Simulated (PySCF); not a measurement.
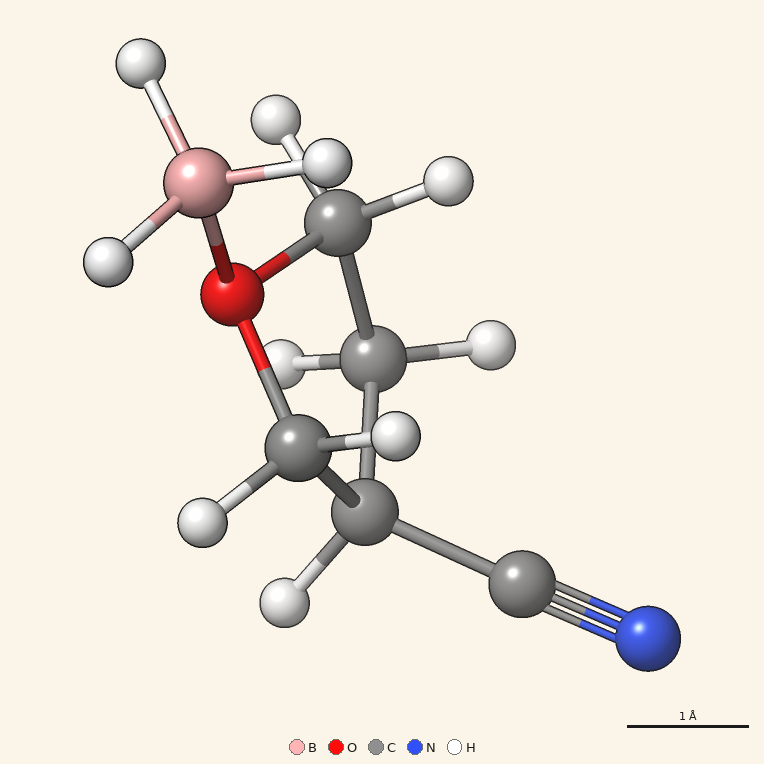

A ball-and-stick model of a molecule. Multiple sticks mark multiple bonds (one Kekulé form).

The geometry was computed by an optimisation with GFN2-xTB. No frequency run is at hand to confirm it as a minimum.

**What is the molecular formula?**

C₅H₁₀BNO, 18 atoms: 5 carbon, 10 hydrogen, 1 boron, 1 nitrogen and 1 oxygen.

**Count the bonded pairs by element.**

7 C–H, 4 C–C, 3 B–H, 2 C–O, 1 B–O, 1 C–N.

**Give the symmetry (Schoenflies symbol).**

C1.

**Does it have rings?**

Independent rings (smallest set): 1 of 5 members.

**Name some functional groups or characteristic bonds that it holds.**

Among them: nitrile, B–H bond.

Time and hardware: the TDDFT CAM-B3LYP/def2-SVPD run behind this (18 atoms in its input) took 72 s of wall time on one thread (processor not recorded).
